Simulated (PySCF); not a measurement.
# C₆H₁₃BO₂Si: what the fields show

| atom | x (Å) | y (Å) | z (Å) |
| --- | --- | --- | --- |
| C | 3.4577 | -0.4421 | -0.1755 |
| O | 2.6093 | 0.6335 | 0.0956 |
| Si | 1.5161 | 0.8407 | 1.2735 |
| C | 0.2148 | -0.5623 | 1.2799 |
| C | -0.4772 | -0.6552 | -0.0672 |
| C | 0.0293 | -1.3706 | -1.0287 |
| O | 0.4097 | -2.0028 | -1.9300 |
| B | -1.7622 | 0.1211 | -0.4049 |
| C | -2.4350 | -0.0098 | -1.8338 |
| C | -2.4093 | 1.0196 | 0.7247 |
| H | 4.1521 | -0.6071 | 0.6520 |
| H | 2.8898 | -1.3599 | -0.3461 |
| H | 4.0246 | -0.2032 | -1.0759 |
| H | 0.9814 | 2.1234 | 0.8469 |
| H | 2.1350 | 0.8529 | 2.6071 |
| H | -0.5376 | -0.3992 | 2.0470 |
| H | 0.6961 | -1.5163 | 1.5094 |
| H | -3.3784 | 0.5250 | -1.9149 |
| H | -2.6250 | -1.0483 | -2.1020 |
| H | -1.7766 | 0.3816 | -2.6088 |
| H | -3.2210 | 1.6425 | 0.3577 |
| H | -2.8211 | 0.3942 | 1.5173 |
| H | -1.6772 | 1.6694 | 1.2004 |

Geometry: GFN2-xTB.

The calculation used PBE0/pcSseg-1, SCF density, gas phase, non-relativistic in PySCF 2.14.0.

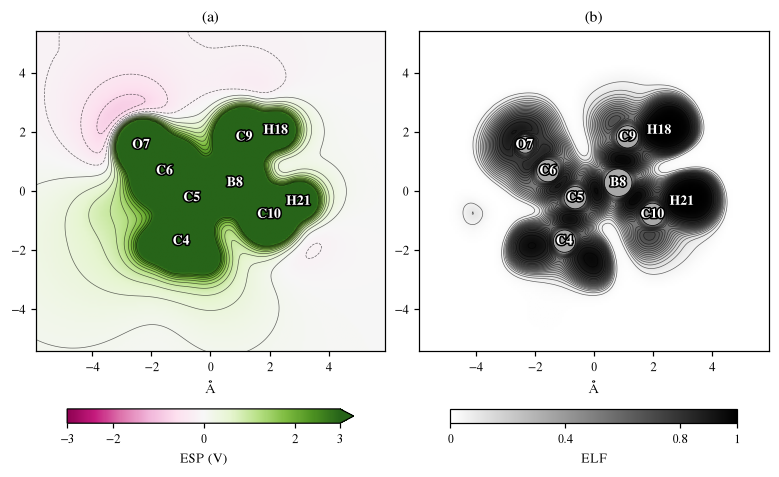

Figure 1. (a) electrostatic potential; (b) ELF on the plane of atoms C5, B8 and C10. Grey discs cover the atomic cores in the ELF map.

> What does the map show?

The plane passes through C, O, B and H nuclei.
C–O (1.16 Å): the ELF peaks at about 0.85 between the atoms; a multiple bond.
C–C (1.30 Å): the ELF peaks at about 0.90 between the atoms: a short, multiple covalent bond.
C–B (1.54 Å): the ELF peaks at about 0.95 between the atoms, as expected for a shared electron pair.
C–H (1.09 Å): the ELF climbs to about 1 towards the hydrogen, as it does in any bond to H: an ordinary covalent bond to hydrogen.
C–B (1.58 Å): the ELF peaks at about 1 between the atoms, as expected for a covalent bond.
The ELF also peaks beside O7, away from the bonds: lone-pair regions.
In this plane, outside the dense part of the molecule, the potential is most negative (−0.8 V) near O7.

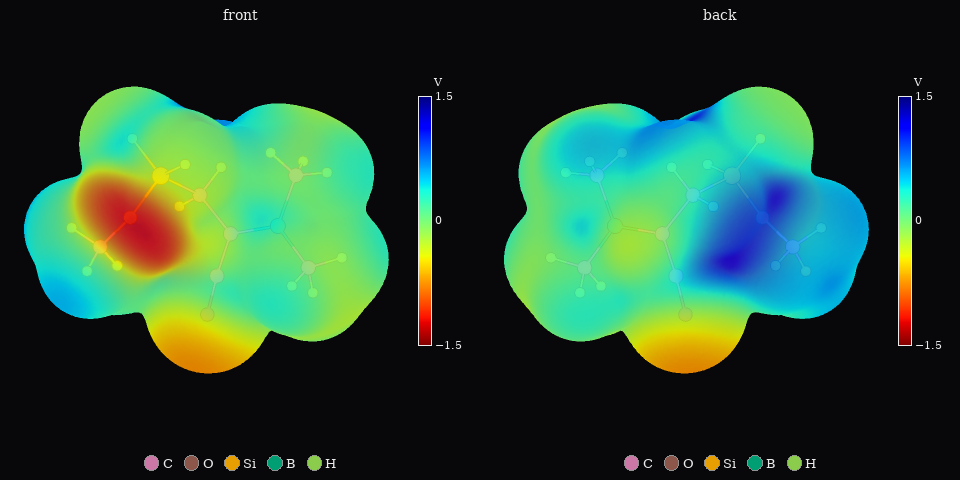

Figure 2. The molecular electrostatic potential painted on the density surface at 0.001 e/bohr³, seen from the front and from behind; red is negative and blue positive.

> Where is the surface potential most negative and most positive?

The most negative region (about −1.2 V) lies over O2, the most positive (about +1.0 V) over Si3, C6, H12 and H17. O2 is a likely acceptor of a hydrogen bond.

The PBE0/pcSseg-1 NMR shielding run behind this (23 atoms in its input) took 2.2 min of wall time on one thread of Arm Neoverse N1, with a peak memory of 1.1 GiB. The host was shared with other jobs.
